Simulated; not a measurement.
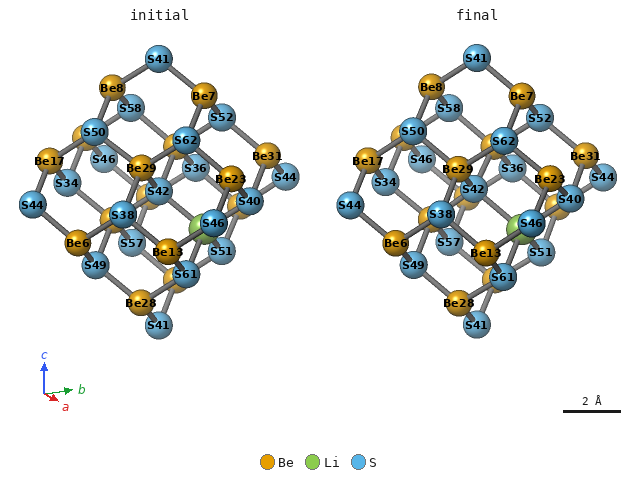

The structure of a defect cell of composition Be31LiS32 (cell charge −1) before (left) and after (right) a relaxation, at one scale.

Style: ball-and-stick. Shown: the atoms within 5.0 Å of the atom that moves most (axes of the cell of the calculation), slightly off an axis.

Level of theory: DFT, PBEsol, PAW, plane waves. Set-up: plane-wave cutoff 420 eV; k-point mesh 1 × 1 × 1; mesh shifted by (0.25, 0.25, 0.25); no spin polarisation; atoms relaxed in a fixed cell; force threshold 0.03 eV/Å; at most 80 steps.

**Summarise the run.**

The largest moves, 0.14 Å, are those of S atoms. Largest moves by element: S 0.14 Å, Be 0.07 Å, Li 0.02 Å. The cell doesn't change. Among the contacts that change: Li–S 2.091 → 2.244 Å, Li–S 2.105 → 2.230 Å, Be–S 2.124 → 2.043 Å, Be–S 2.052 → 2.112 Å. Among the angles between lasting bonds that change: S–Be–S 106.5° → 111.0°, Be–S–Be 108.5° → 112.5°, Be–S–Li 110.6° → 106.9°. The energy falls by 0.801 eV per cell of the calculation in 3 geometry steps. The largest force component goes from 1.2 to 0.017 eV/Å. Cost: 2.5 s on 1 × NVIDIA GB200 with 8 threads of Arm Neoverse-V2, peak memory 1.7 GiB.

Limits of the set-up: the cell is charged, on a uniform background, and energies carry no finite-size correction.
